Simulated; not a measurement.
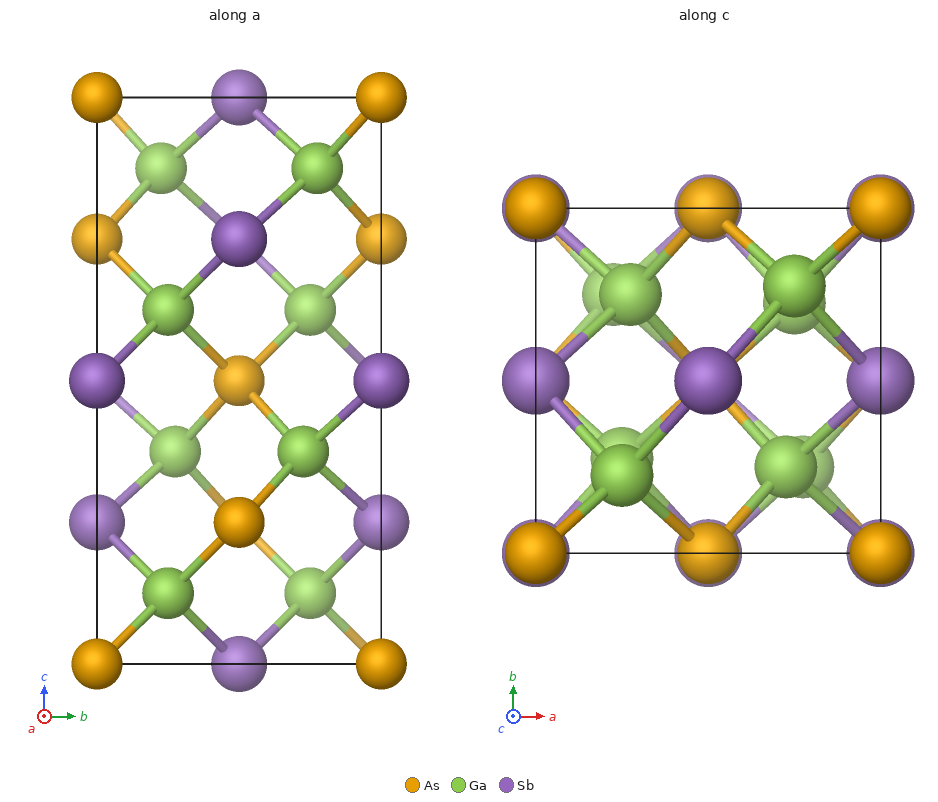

Shown here is a ball-and-stick view of the crystal, taken along the a axis and along the c axis. Lines trace the edges of the conventional unit cell.

Ga₂SbAs, space group I-42d (No. 122), a = 5.90 Å, b = 5.90 Å, c = 11.77 Å, α = 90.00°, β = 90.00°, γ = 90.00°.

The calculation: unnamed code, difference of finished runs, DFT, PBE, plane waves, PAW, with E_cut = 420 eV.

**Classify it as metallic or gapped, with the value.**

A semiconductor at this level, with a gap of 0.15 eV.

Starting structure: a structure type filled with these elements by a generator (whether the compound takes this form wasn't checked). Earlier steps of the study, as a rule a relaxation of our own, may have changed the cell and positions, so they can lie some per cent off the listed ones. The program was used for an electronic-structure calculation on it.
